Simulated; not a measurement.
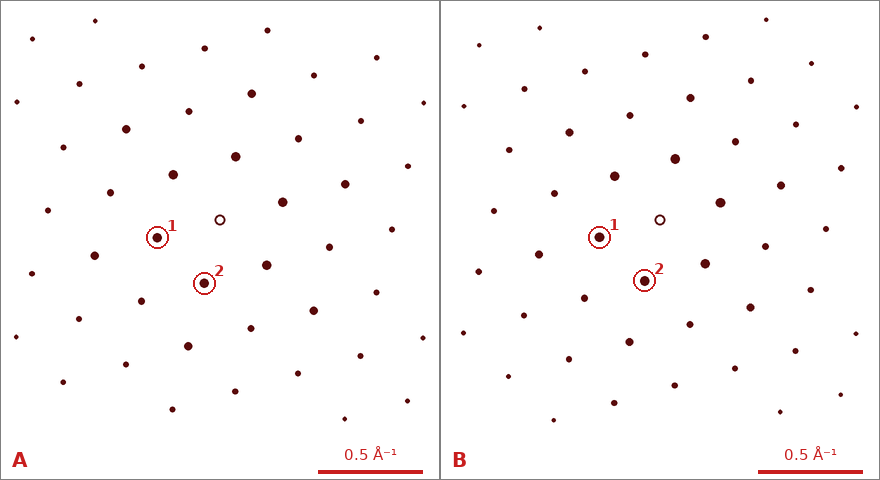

Kinematic electron diffraction patterns (300 kV, B = 0.5 Å², same scale) along [111] of the run's own cell, for the start and the end of one relaxation of Cs2KVN6 with DFT, PAW plane waves, r2scan. k mesh 7×7×7. The start is a generated model structure, and the relaxation ends in the nearest stationary point of its symmetry, not necessarily the ground state. Spot 1 is -1 0 1 and spot 2 is 0 -1 1 in both.

Start structure:

```
N K V Cs
1.0
     0.00000    4.48259    4.48259
     4.48259    0.00000    4.48259
     4.48259    4.48259    0.00000
N K V Cs
6 1 1 2
Direct
  0.78500 0.21500 0.21500
  0.21500 0.78500 0.21500
  0.21500 0.78500 0.78500
  0.78500 0.21500 0.78500
  0.21500 0.21500 0.78500
  0.78500 0.78500 0.21500
  0.50000 0.50000 0.50000
  0.00000 0.00000 0.00000
  0.25000 0.25000 0.25000
  0.75000 0.75000 0.75000
```

Which pattern belongs to the start structure, and which to the relaxed one?

A is the start: its cell gives d(1) = 3.170 Å, d(2) = 3.170 Å and an angle of 60.0°. B is the relaxed structure, with d(1) = 3.284 Å (+3.6 %), d(2) = 3.284 Å (+3.6 %) and 60.0°.

Summarise the relaxation behind the change.

The volume changed by +11.3 % to 20.04 Å³ an atom; with the mean shift removed, the atoms moved by up to 0.15 Å relative to the cell; the space group stayed Fm-3m (No. 225); the free energy fell by 95 meV an atom. Relaxed cell: a = 6.569 Å, b = 6.569 Å, c = 6.569 Å, α = 60.00°, β = 60.00°, γ = 60.00°.

Cost: the run behind this (10 atoms in its input) took 2.5 min of wall time on 2 threads of Arm Neoverse V1, with a peak memory of 1.1 GiB. Command: `dft run input.yaml --threads 2 --pin off --max-ram 3584MiB --backend cpu --events-out ev --progress --plain --runs-dir out`. The host was shared, so the time is rough. The program was a development build.
